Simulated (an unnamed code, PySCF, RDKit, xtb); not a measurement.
# Isomers of CH4ClF2NOW, a sample narrowed down, part 2 of 3

Which of a sample of isomers of CH4ClF2NOW is the most stable in the gas at 298.15 K, and what are its properties? The sample is small against all isomers, and the most stable one of this formula need not be in it. One structure proposed beforehand is put among the starts (marked given), to see whether the search confirms or beats it.

xtb, the unnamed code and PySCF; isolated molecules.

**5. Third filter: density-functional geometries**

3 candidates are relaxed at PBE0-D4/def2-SVP (chosen among the lowest in one piece). The first, c906d:

input.yaml

```yaml
crystal:
  periodic: [false, false, false]
  atoms:
    - {symbol: C, position_ang: [0.425650, -1.540203, -0.598881]}
    - {symbol: Cl, position_ang: [1.158991, 2.752987, -1.119623]}
    - {symbol: F, position_ang: [-1.577987, 2.112619, -1.255237]}
    - {symbol: F, position_ang: [1.115374, 1.374994, -3.574304]}
    - {symbol: "N", position_ang: [0.230355, -0.276525, -1.230424]}
    - {symbol: O, position_ang: [-1.360467, 0.890217, -3.452276]}
    - {symbol: W, position_ang: [-0.129557, 1.215682, -2.128612]}
    - {symbol: H, position_ang: [1.494474, -1.753771, -0.486797]}
    - {symbol: H, position_ang: [-0.029816, -1.542757, 0.397328]}
    - {symbol: H, position_ang: [-0.029300, -2.343029, -1.191981]}
    - {symbol: H, position_ang: [-1.999279, 0.537067, -4.078946]}
basis:
  gaussian:
    orbitals: def2-SVP
hamiltonian:
  xc: pbe0
  dispersion: d4
scf:
  lower_state_search: "off"
relax:
  f_tol: 0.006
```

On the command line:

```sh
$ dft run input.yaml --threads 2 --pin off --max-ram 6090MiB --events-out events.jsonl --progress --plain --runs-dir runs
```

Log:

```text
Warning: RAYON_NUM_THREADS=2 ignored (pool sized by the plan → 2); use --threads N
The last accepted step is kept in runs//last_step.txt (removed where the run ends without a failure and the disk answers)
Functional definition: PBE0
  name "PBE0"
  parameter a = 0.25
  parameter kappa = 0.804
  parameter beta = 0.06672455060314922
  exchange = (1 - a)*pbe_x(kappa = kappa, mu = beta*pi^2/3) + a*exact_x
  correlation = pbe_c(beta = beta)
these checks for a lower state are left out or cut short: stability, starts, cluster_reference, orbital_swaps, neighbouring_geometries, increment
1489 factors; integrals over basis functions are off by at most 3.1e-4 eV
mean field evaluation 1: about -24383.3506 eV, gradient 9.3e1 eV
mean field evaluation 2: about -24230.4705 eV, gradient 2.7e2 eV
mean field evaluation 4: about -24399.3780 eV, gradient 2.2e1 eV
mean field evaluation 8: about -24400.2158 eV, gradient 6.6e-1 eV
mean field evaluation 16: about -24400.3245 eV, gradient 7.1e-4 eV
mean field -24400.32449880 eV, -896.6953861968 hartree, gradient 5.6e-6 eV, S^2 0.000000; 0 other end points of the search recorded, 0 dependent functions left out
the calculation of the forces begins
reference -24400.32455290 eV, -896.6953881849 hartree; 37, 37 occupied and 103, 103 virtual orbitals, 1489 factors
relax step   1: F+E_penalty+E_count = -24400.57578414 eV  Δ(F+E_penalty+E_count) = +0.000e0 eV  max|allowed force component| = 2.262e0 eV/Å  Δτ_max = 0.0000 Å  (19 SCF iters, accepted)
these checks for a lower state are left out or cut short: stability, starts, cluster_reference, orbital_swaps, neighbouring_geometries, increment
1489 factors; integrals over basis functions are off by at most 3.2e-4 eV
mean field -24400.64643209 eV, -896.7072170270 hartree, gradient 3.8e-6 eV, S^2 0.000000; 0 other end points of the search recorded, 0 dependent functions left out
the calculation of the forces begins
reference -24400.64648536 eV, -896.7072189847 hartree; 37, 37 occupied and 103, 103 virtual orbitals, 1489 factors
relax step   2: F+E_penalty+E_count = -24400.90099662 eV  Δ(F+E_penalty+E_count) = -3.252e-1 eV  max|allowed force component| = 2.335e-1 eV/Å  Δτ_max = 0.1501 Å  (28 SCF iters, accepted)
these checks for a lower state are left out or cut short: stability, starts, cluster_reference, orbital_swaps, neighbouring_geometries, increment
1489 factors; integrals over basis functions are off by at most 3.2e-4 eV
mean field evaluation 32: about -24400.5306 eV, gradient 1.2e1 eV
mean field -24400.66033799 eV, -896.7077280594 hartree, gradient 3.7e-6 eV, S^2 0.000000; 0 other end points of the search recorded, 0 dependent functions left out
the calculation of the forces begins
reference -24400.66039115 eV, -896.7077300133 hartree; 37, 37 occupied and 103, 103 virtual orbitals, 1489 factors
relax step   3: F+E_penalty+E_count = -24400.91546302 eV  Δ(F+E_penalty+E_count) = -1.447e-2 eV  max|allowed force component| = 2.195e-1 eV/Å  Δτ_max = 0.0392 Å  (23 SCF iters, accepted)
[... from here on, the SCF cycles and remarks between the steps are left out ...]
relax step   4: F+E_penalty+E_count = -24400.92954761 eV  Δ(F+E_penalty+E_count) = -1.408e-2 eV  max|allowed force component| = 2.989e-1 eV/Å  Δτ_max = 0.0510 Å  (23 SCF iters, accepted)
relax step   5: F+E_penalty+E_count = -24400.96567956 eV  Δ(F+E_penalty+E_count) = -3.613e-2 eV  max|allowed force component| = 4.125e-1 eV/Å  Δτ_max = 0.1496 Å  (22 SCF iters, accepted)
relax step   6: F+E_penalty+E_count = -24400.88411994 eV  Δ(F+E_penalty+E_count) = +8.156e-2 eV  max|allowed force component| = 2.588e0 eV/Å  Δτ_max = 0.1962 Å  (28 SCF iters, rejected (line search))
relax step   7: F+E_penalty+E_count = -24400.99386504 eV  Δ(F+E_penalty+E_count) = -2.819e-2 eV  max|allowed force component| = 1.334e-1 eV/Å  Δτ_max = 0.0981 Å  (26 SCF iters, accepted)
relax step   8: F+E_penalty+E_count = -24400.99795246 eV  Δ(F+E_penalty+E_count) = -4.087e-3 eV  max|allowed force component| = 4.556e-2 eV/Å  Δτ_max = 0.0460 Å  (24 SCF iters, accepted)
relax step   9: F+E_penalty+E_count = -24400.99818615 eV  Δ(F+E_penalty+E_count) = -2.337e-4 eV  max|allowed force component| = 1.155e-2 eV/Å  Δτ_max = 0.0136 Å  (25 SCF iters, accepted)
relax step  10: F+E_penalty+E_count = -24400.99823429 eV  Δ(F+E_penalty+E_count) = -4.814e-5 eV  max|allowed force component| = 2.955e-3 eV/Å  Δτ_max = 0.0107 Å  (25 SCF iters, accepted)
relax step  11: F+E_penalty+E_count = -24400.99825206 eV  Δ(F+E_penalty+E_count) = -1.778e-5 eV  max|allowed force component| = 5.414e-2 eV/Å  Δτ_max = 0.0577 Å  (23 SCF iters, accepted)
relax step  12: F+E_penalty+E_count = -24400.99838152 eV  Δ(F+E_penalty+E_count) = -1.295e-4 eV  max|allowed force component| = 2.142e-2 eV/Å  Δτ_max = 0.0075 Å  (25 SCF iters, accepted)
relax step  13: F+E_penalty+E_count = -24400.99846346 eV  Δ(F+E_penalty+E_count) = -8.193e-5 eV  max|allowed force component| = 1.293e-2 eV/Å  Δτ_max = 0.0174 Å  (24 SCF iters, accepted)
relax step  14: F+E_penalty+E_count = -24400.99855693 eV  Δ(F+E_penalty+E_count) = -9.348e-5 eV  max|allowed force component| = 5.244e-2 eV/Å  Δτ_max = 0.0633 Å  (23 SCF iters, accepted)
relax step  15: F+E_penalty+E_count = -24400.99864623 eV  Δ(F+E_penalty+E_count) = -8.929e-5 eV  max|allowed force component| = 3.478e-2 eV/Å  Δτ_max = 0.0050 Å  (25 SCF iters, accepted)
relax step  16: F+E_penalty+E_count = -24400.99882106 eV  Δ(F+E_penalty+E_count) = -1.748e-4 eV  max|allowed force component| = 1.840e-3 eV/Å  Δτ_max = 0.0134 Å  (25 SCF iters, accepted)
relax step  17: F+E_penalty+E_count = -24400.99896909 eV  Δ(F+E_penalty+E_count) = -1.480e-4 eV  max|allowed force component| = 3.050e-2 eV/Å  Δτ_max = 0.0447 Å  (23 SCF iters, accepted)
relax step  18: F+E_penalty+E_count = -24400.99904494 eV  Δ(F+E_penalty+E_count) = -7.585e-5 eV  max|allowed force component| = 5.254e-2 eV/Å  Δτ_max = 0.0355 Å  (23 SCF iters, accepted)
relax step  19: F+E_penalty+E_count = -24400.99917740 eV  Δ(F+E_penalty+E_count) = -1.325e-4 eV  max|allowed force component| = 3.170e-2 eV/Å  Δτ_max = 0.0131 Å  (25 SCF iters, accepted)
relax step  20: F+E_penalty+E_count = -24400.99935405 eV  Δ(F+E_penalty+E_count) = -1.766e-4 eV  max|allowed force component| = 1.837e-2 eV/Å  Δτ_max = 0.0319 Å  (23 SCF iters, accepted)
relax step  21: F+E_penalty+E_count = -24400.99925448 eV  Δ(F+E_penalty+E_count) = +9.957e-5 eV  max|allowed force component| = 9.147e-2 eV/Å  Δτ_max = 0.0776 Å  (23 SCF iters, rejected (line search))
relax step  22: F+E_penalty+E_count = -24400.99953862 eV  Δ(F+E_penalty+E_count) = -1.846e-4 eV  max|allowed force component| = 1.659e-2 eV/Å  Δτ_max = 0.0379 Å  (23 SCF iters, accepted)
relax step  23: F+E_penalty+E_count = -24400.99808646 eV  Δ(F+E_penalty+E_count) = +1.452e-3 eV  max|allowed force component| = 1.706e-1 eV/Å  Δτ_max = 0.0981 Å  (24 SCF iters, rejected (line search))
relax step  24: F+E_penalty+E_count = -24400.99965095 eV  Δ(F+E_penalty+E_count) = -1.123e-4 eV  max|allowed force component| = 1.921e-2 eV/Å  Δτ_max = 0.0211 Å  (24 SCF iters, accepted)
relax step  25: F+E_penalty+E_count = -24400.99985151 eV  Δ(F+E_penalty+E_count) = -2.006e-4 eV  max|allowed force component| = 1.918e-2 eV/Å  Δτ_max = 0.0485 Å  (23 SCF iters, accepted)
relax step  26: F+E_penalty+E_count = -24400.99980455 eV  Δ(F+E_penalty+E_count) = +4.696e-5 eV  max|allowed force component| = 6.626e-2 eV/Å  Δτ_max = 0.0460 Å  (23 SCF iters, rejected (line search))
relax step  27: F+E_penalty+E_count = -24400.99996276 eV  Δ(F+E_penalty+E_count) = -1.112e-4 eV  max|allowed force component| = 1.205e-2 eV/Å  Δτ_max = 0.0223 Å  (24 SCF iters, accepted)
relax step  28: F+E_penalty+E_count = -24401.00005778 eV  Δ(F+E_penalty+E_count) = -9.502e-5 eV  max|allowed force component| = 2.896e-2 eV/Å  Δτ_max = 0.0367 Å  (23 SCF iters, accepted)
relax step  29: F+E_penalty+E_count = -24401.00006687 eV  Δ(F+E_penalty+E_count) = -9.090e-6 eV  max|allowed force component| = 5.127e-2 eV/Å  Δτ_max = 0.0350 Å  (23 SCF iters, accepted)
relax step  30: F+E_penalty+E_count = -24401.00019516 eV  Δ(F+E_penalty+E_count) = -1.283e-4 eV  max|allowed force component| = 3.492e-2 eV/Å  Δτ_max = 0.0049 Å  (17 SCF iters, accepted)
relax step  31: F+E_penalty+E_count = -24401.00031120 eV  Δ(F+E_penalty+E_count) = -1.160e-4 eV  max|allowed force component| = 8.065e-3 eV/Å  Δτ_max = 0.0107 Å  (25 SCF iters, accepted)
relax step  32: F+E_penalty+E_count = -24401.00038393 eV  Δ(F+E_penalty+E_count) = -7.273e-5 eV  max|allowed force component| = 5.299e-3 eV/Å  Δτ_max = 0.0237 Å  (24 SCF iters, accepted)
relax step  33: F+E_penalty+E_count = -24400.99983259 eV  Δ(F+E_penalty+E_count) = +5.513e-4 eV  max|allowed force component| = 1.027e-1 eV/Å  Δτ_max = 0.0831 Å  (23 SCF iters, rejected (line search))
relax step  34: F+E_penalty+E_count = -24401.00044906 eV  Δ(F+E_penalty+E_count) = -6.513e-5 eV  max|allowed force component| = 9.839e-3 eV/Å  Δτ_max = 0.0252 Å  (24 SCF iters, accepted)
relax step  35: F+E_penalty+E_count = -24401.00041750 eV  Δ(F+E_penalty+E_count) = +3.156e-5 eV  max|allowed force component| = 4.639e-2 eV/Å  Δτ_max = 0.0453 Å  (23 SCF iters, rejected (line search))
relax step  36: F+E_penalty+E_count = -24401.00050175 eV  Δ(F+E_penalty+E_count) = -5.269e-5 eV  max|allowed force component| = 1.411e-2 eV/Å  Δτ_max = 0.0221 Å  (24 SCF iters, accepted)
relax step  37: F+E_penalty+E_count = -24401.00051970 eV  Δ(F+E_penalty+E_count) = -1.796e-5 eV  max|allowed force component| = 3.499e-2 eV/Å  Δτ_max = 0.0369 Å  (23 SCF iters, accepted)
relax step  38: F+E_penalty+E_count = -24401.00056490 eV  Δ(F+E_penalty+E_count) = -4.520e-5 eV  max|allowed force component| = 1.910e-2 eV/Å  Δτ_max = 0.0022 Å  (17 SCF iters, accepted)
these checks for a lower state are left out or cut short: stability, starts, cluster_reference, orbital_swaps, neighbouring_geometries, increment
1489 factors; integrals over basis functions are off by at most 3.0e-4 eV
mean field evaluation 288: about -24400.7454 eV, gradient 2.0e-4 eV
mean field -24400.74542688 eV, -896.7108550185 hartree, gradient 3.5e-6 eV, S^2 0.000000; 0 other end points of the search recorded, 0 dependent functions left out
the calculation of the forces begins
reference -24400.74548028 eV, -896.7108569810 hartree; 37, 37 occupied and 103, 103 virtual orbitals, 1489 factors
relax step  39: F+E_penalty+E_count = -24401.00061984 eV  Δ(F+E_penalty+E_count) = -5.494e-5 eV  max|allowed force component| = 5.310e-4 eV/Å  Δτ_max = 0.0057 Å  (25 SCF iters, accepted)
Total energy: -24401.00067324 eV, -896.7202351493 hartree
Atom 0 at     0.365219    -1.455919    -0.696432 Å, force     0.000087     0.000427     0.000161 eV/Å
Atom 1 at     1.408090     2.712024    -1.192002 Å, force     0.000047    -0.000110    -0.000043 eV/Å
Atom 2 at    -1.384714     2.061558    -1.040816 Å, force     0.000459    -0.000113    -0.000049 eV/Å
Atom 3 at     1.121964     1.141455    -3.578624 Å, force    -0.000081    -0.000353    -0.000236 eV/Å
Atom 4 at     0.107962    -0.255466    -1.396764 Å, force     0.000017     0.000207    -0.000408 eV/Å
Atom 5 at    -1.488531     1.035181    -3.445051 Å, force     0.000321     0.000087     0.000531 eV/Å
Atom 6 at    -0.122325     1.246569    -2.172237 Å, force    -0.000356     0.000035     0.000388 eV/Å
Atom 7 at     1.257806    -1.331859    -0.061648 Å, force    -0.000490     0.000030     0.000461 eV/Å
Atom 8 at    -0.489314    -1.718755    -0.051945 Å, force    -0.000064    -0.000357    -0.000456 eV/Å
Atom 9 at     0.550717    -2.282549    -1.401307 Å, force     0.000419     0.000342    -0.000124 eV/Å
Atom 10 at    -2.028437     0.275042    -3.682929 Å, force    -0.000360    -0.000196    -0.000224 eV/Å
Dipole moment:    -0.336065    -1.052760     0.058364 e Å
Checks for a lower state left out: stability, starts, cluster_reference, orbital_swaps, neighbouring_geometries, increment
```

It took 3.6 min on 2 threads of Arm Neoverse V1, shared host; peak memory 0.37 GiB.

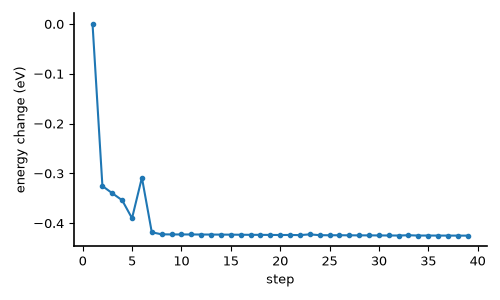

Energy along the run, all evaluated steps.

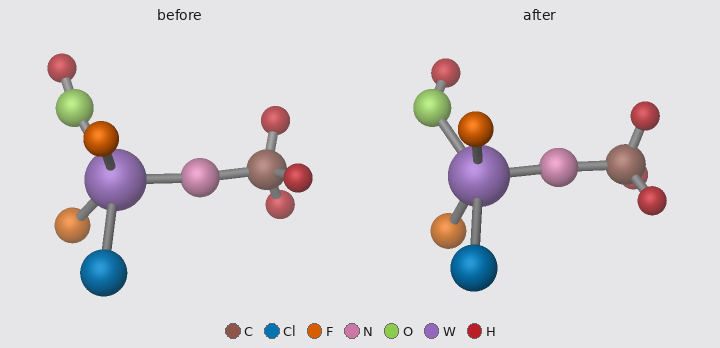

Before and after, at one scale.

After the run. Bond lengths: C1–N5 1.413 Å, Cl2–W7 2.335 Å, F3–W7 1.881 Å, F4–W7 1.881 Å, N5–W7 1.706 Å, O6–W7 1.879 Å, C1–H8 1.102 Å, C1–H9 1.102 Å, C1–H10 1.102 Å, O6–H11 0.962 Å. Some angles: C1–N5–W7 176.0°, Cl2–W7–F3 85.1°, Cl2–W7–F4 85.1°, Cl2–W7–N5 105.9°, Cl2–W7–O6 146.3°, F3–W7–F4 156.6°, F3–W7–N5 101.5°, F3–W7–O6 88.2°, F4–W7–N5 101.6°, F4–W7–O6 88.2°.

**6. Ranking at PBE0-D4/def2-SVP**

```tsv
label	spin	r2SCAN-D4/def2-SVP (kcal/mol)	PBE0-D4/def2-SVP, relaxed (kcal/mol)	time	note
c906b	singlet	0.0	0.0	3.2 min	
c906d	singlet	1.3	0.2	3.6 min	
c206	singlet	43.9	34.9	4.5 min	fell apart ([CH2][N][W]([O])([F])([F])[Cl].[H][H] ‡)
```

‡ marks the bonded skeleton alone, with all bonds drawn single: no Lewis structure was assigned that passes a check against the bond lengths.

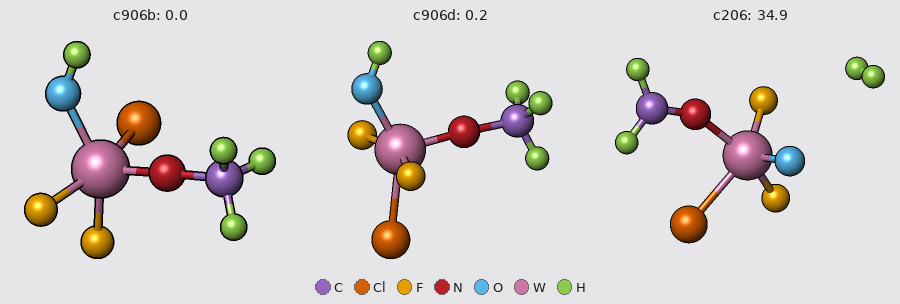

The relaxed structures, with energies at PBE0-D4/def2-SVP in kcal/mol.

**7. Harmonic analysis of the finalists**

The lowest few in one piece go on as finalists (c206 drops out). In this search the thermal terms come from GFN2-xTB at its own nearest minimum. The first, c906d:

start.xyz

```xyz
11
c906d
C      0.365219    -1.455919    -0.696432
Cl     1.408090     2.712024    -1.192002
F     -1.384714     2.061558    -1.040816
F      1.121964     1.141455    -3.578624
N      0.107962    -0.255466    -1.396764
O     -1.488531     1.035181    -3.445051
W     -0.122325     1.246569    -2.172237
H      1.257806    -1.331859    -0.061648
H     -0.489314    -1.718755    -0.051945
H      0.550717    -2.282549    -1.401307
H     -2.028437     0.275042    -3.682929
```

On the command line:

```sh
$ xtb start.xyz --gfn 2 --ohess tight
```

Log, cut to the lines that bear on the results:

```text
[...]
         ::                     SUMMARY                     ::
         :::::::::::::::::::::::::::::::::::::::::::::::::::::
         :: total energy             -27.862259221822 Eh    ::
         :: gradient norm              0.000071245330 Eh/a0 ::
         :: HOMO-LUMO gap              2.489170637962 eV    ::
         ::.................................................::
         :: SCC energy               -27.982264976555 Eh    ::
         :: -> isotropic ES           -0.041396001785 Eh    ::
         :: -> anisotropic ES          0.000194242680 Eh    ::
         :: -> anisotropic XC          0.001051485357 Eh    ::
         :: -> dispersion             -0.008206332465 Eh    ::
         :: repulsion energy           0.120005754733 Eh    ::
         :: add. restraining           0.000000000000 Eh    ::
         :: total charge               0.000000000000 e     ::
         :::::::::::::::::::::::::::::::::::::::::::::::::::::
[...]
          | TOTAL ENERGY              -27.862259222859 Eh   |
          | TOTAL ENTHALPY            -27.793773008389 Eh   |
          | TOTAL FREE ENERGY         -27.844653399997 Eh   |
          | GRADIENT NORM               0.000070487727 Eh/α |
[...]
```

**8. Zero-point energy and free-energy terms**

As xtb prints them, at 298.15 K, with its own treatment of low modes:

```tsv
label	SMILES	spin	lowest mode (cm⁻¹)	zero-point (kcal/mol)	G − E (kcal/mol)
c906b	C[N]=[W]([OH])([F])([F])[Cl]	singlet	13i	35.3	11.2
c906d	C[N]=[W]([OH])([F])([F])[Cl]	singlet	5	35.3	11.0
```

c906b keeps an imaginary mode, a small one that points to a nearly free motion; the harmonic terms are rough for it.

**9. The final energy**

Single points at CCSD(T)/def2-SVP + MP2/def2-TZVPP - MP2/def2-SVP on the refined geometries decide the order.

c906b, CCSD(T)/def2-SVP:

input.yaml

```yaml
crystal:
  periodic: [false, false, false]
  atoms:
    - symbol: C
      position_ang: [-0.946685, -0.153970, 0.672586]
    - symbol: Cl
      position_ang: [3.014825, 0.683727, -0.317975]
    - symbol: F
      position_ang: [-0.019863, 1.055900, -3.078959]
    - symbol: F
      position_ang: [1.615981, -0.722511, -2.391740]
    - symbol: N
      position_ang: [-0.082082, 0.336732, -0.331264]
    - symbol: O
      position_ang: [1.118886, 2.708003, -1.394098]
    - symbol: W
      position_ang: [1.022994, 0.843649, -1.527376]
    - symbol: H
      position_ang: [-1.489425, -1.042748, 0.312575]
    - symbol: H
      position_ang: [-1.679684, 0.615554, 0.964185]
    - symbol: H
      position_ang: [-0.359595, -0.437351, 1.562185]
    - symbol: H
      position_ang: [0.937637, 3.360569, -0.711387]
basis:
  gaussian:
    orbitals: def2-SVP
correlation:
  method: ccsd_t
  frozen_orbitals: {O: 1, C: 1, H: 0, W: 0, F: 1, Cl: 5, "N": 1}
```

On the command line:

```sh
$ dft run input.yaml --threads 2 --pin off --max-ram 6090MiB --events-out events.jsonl --progress --plain --runs-dir runs
```

Log, cut to the lines that bear on the results:

```text
Warning: RAYON_NUM_THREADS=2 ignored (pool sized by the plan → 2); use --threads N
Functional definition: HF
  name "HF"
[...]
1355 factors; integrals over basis functions are off by at most 1.2e-3 eV
[...]
mean field -24326.71146590 eV, -893.9901571346 hartree, gradient 2.7e-6 eV, S^2 0.000000; 0 other end points of the search recorded, 0 dependent functions left out; unrestricted orbitals would lower it
10 core orbitals not correlated: weight in the atoms' cores, before any rotation towards them, 1.000 or more for the frozen orbitals, at most 0.000 for the correlated occupied ones
reference -24326.71146590 eV, -893.9901571346 hartree; 27, 27 occupied and 103, 103 virtual orbitals, 1355 factors
second order -37.86930011 eV of doubles, -0.00000000 eV of singles
cycle   1  -35.54675180 eV  change     2.3e0 eV  update   2.6e-1
[...]
cycle  12  -37.34692111 eV  change    2.2e-5 eV  update   2.3e-5
perturbative correction -1.40006163 eV, -0.0514513160 hartree
Total energy: -24365.45844864 eV, -895.4140824867 hartree
```

It took 94 s on 2 threads of Arm Neoverse V1, shared host; peak memory 1.3 GiB.

(Part 2 of 3 ends here.)
